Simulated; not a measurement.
**FHOSeSi (SMILES O[Si](F)=[Se]): density, localisation and related maps**

The calculation's input:

```
crystal:
  periodic: [false, false, false]
  atoms:
    - {symbol: F, position_ang: [-2.060286, -1.789257, 1.788941]}
    - {symbol: O, position_ang: [-0.350509, -0.330540, 0.536186]}
    - {symbol: Se, position_ang: [0.683426, -1.296138, 3.549642]}
    - {symbol: Si, position_ang: [-0.587455, -1.135573, 1.940088]}
    - {symbol: H, position_ang: [-1.064945, -0.361946, -0.115889]}
basis:
  gaussian:
    orbitals: def2-TZVPD
hamiltonian:
  xc: {name: PBE0}
output: {forces: true, orbitals: {seedname: orbitals}}
```

Run with:

```sh
dft run input.yaml --threads 1 --pin off --max-ram 2610MiB --events-out events.jsonl --progress --plain --runs-dir runs
```

Geometry: r2SCAN-D4/def2-SVP.

Method: isolated molecule in a Gaussian basis; Kohn-Sham density functional theory, functional PBE0.

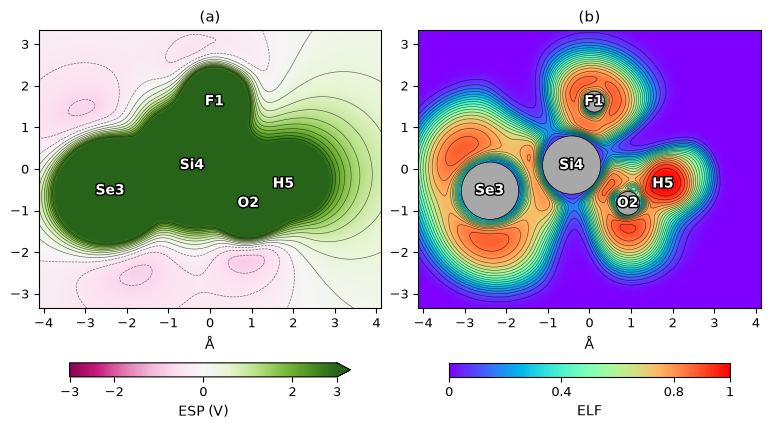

Figure 1. (a) electrostatic potential; (b) ELF on the molecular plane. Grey discs cover the atomic cores in the ELF map.

### Read the bonding off the picture.

- Atoms in the plane: F, O, Se, Si and H.
- Si–F (1.62 Å): the ELF peaks at about 0.85 in the valence shell of F, 0.6 Å from its nucleus, and is about 0.50 at the midpoint.
- Si–O (1.64 Å): the ELF peaks at about 0.85 between the atoms; a polar covalent bond.
- Si–Se (2.06 Å): the ELF peaks at about 0.75 between the atoms (a covalent bond).
- O–H (0.97 Å): the ELF climbs to about 1 towards the hydrogen, as it does in any bond to H (a covalent bond by its length).
- The ELF also peaks beside Se3, O2 and F1, away from the bonds: lone-pair regions.
- In this plane, outside the dense part of the molecule, the potential is most negative (−0.8 V) near O2.

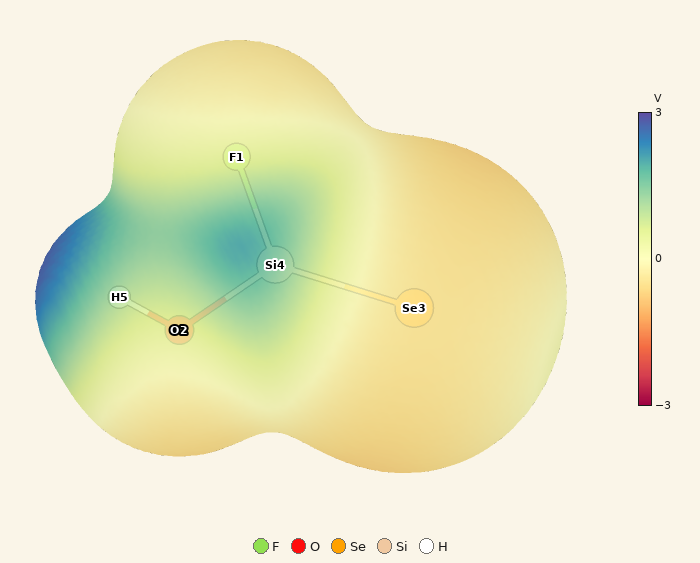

Figure 2. The electrostatic potential painted on the density surface at 0.001 e/bohr³, seen across its widest extent; the colour scale runs from red (negative) to blue (positive).

### Where is the surface potential most negative and most positive?

The most negative region (about −0.7 V) lies over Se3, the most positive (about +2.7 V) over H5.

### How polar is the molecule by this calculation?

Its dipole moment is 2.84 D.

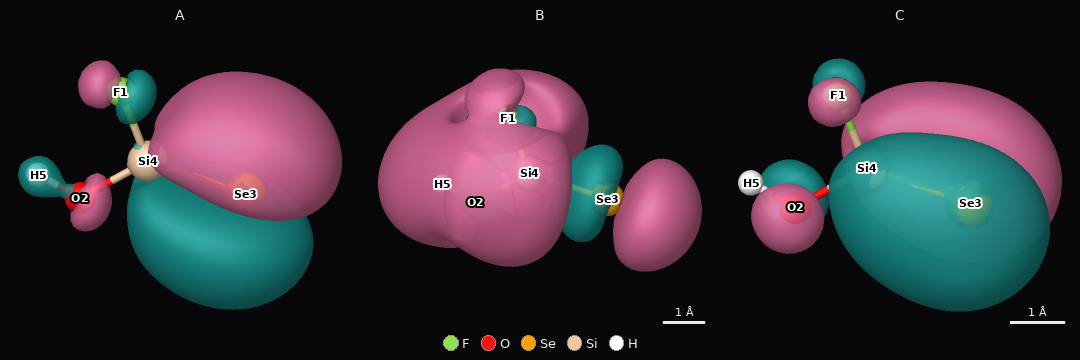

Figure 3. Three frontier orbitals at ±0.05 Å⁻³ᐟ² (teal and pink are the two phases), in no order.

### Order the three orbitals by energy and name them.

C is the HOMO−1 (−7.63 eV). It lies mainly on Se3 (about 75 %) and Si4 (about 20 %); it changes sign across the molecular plane (π type). A is the HOMO (−7.31 eV). It lies mainly on Se3 (about 80 %) and Si4 (about 15 %); it is symmetric in the molecular plane (an in-plane orbital: σ, lone-pair or in-plane π type); largely a lone pair of Se3. B is the LUMO (−1.71 eV). By Hirshfeld shares it lies mainly on Si4 (about 50 %), Se3 (about 25 %), H5 (about 10 %), O2 (about 10 %) and F1 (about 10 %); it is symmetric in the molecular plane (an in-plane orbital: σ, lone-pair or in-plane π type).

### What is the HOMO–LUMO gap?

5.60 eV between the orbital energies.

The run behind this (5 atoms in its input) took 19 s of wall time on one thread of Intel Xeon at 2.5 GHz (Skylake/Cascade Lake). The host was shared, and the program was a development build.
